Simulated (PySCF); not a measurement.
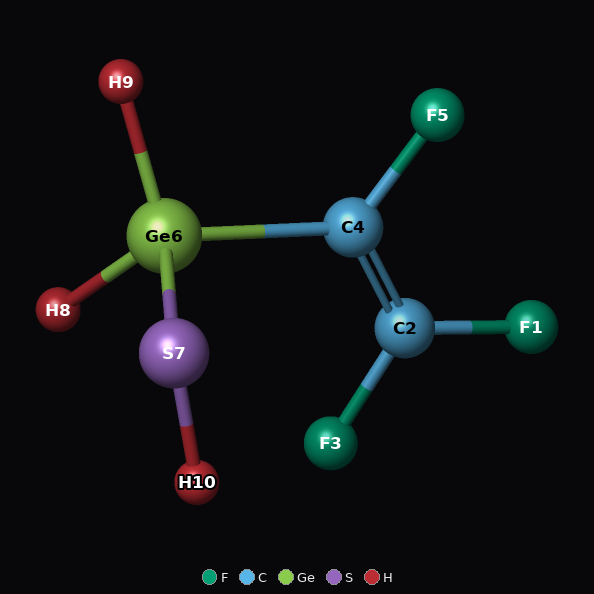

The computed structure is the end point of a PBE0-D3(BJ)/def2-SVP optimisation. No frequency run is at hand to confirm it as a minimum. Properties computed with delta-SCF UKS PBE0, pcX-2 on the ionised atom, pcseg-1 elsewhere, spin-free X2C (PySCF 2.14.0).

Give the core-electron binding energies (to vacuum; p and d levels without spin–orbit splitting) of F1 1s, C2 1s, F3 1s, C4 1s, F5 1s, S7 1s, S7 2p.

```json
{"atom": "F1", "level": "1s", "binding energy (eV)": "693.5"}
{"atom": "C2", "level": "1s", "binding energy (eV)": "295.0"}
{"atom": "F3", "level": "1s", "binding energy (eV)": "693.7"}
{"atom": "C4", "level": "1s", "binding energy (eV)": "292.4"}
{"atom": "F5", "level": "1s", "binding energy (eV)": "692.5"}
{"atom": "S7", "level": "1s", "binding energy (eV)": "2474.5"}
{"atom": "S7", "level": "2p", "binding energy (eV)": "169.3"}
```

Run time: the PySCF run behind this (10 atoms in its input) needed 2.6 min on one thread of Arm Neoverse N1, with a peak memory of 0.74 GiB. The host was shared with other jobs.
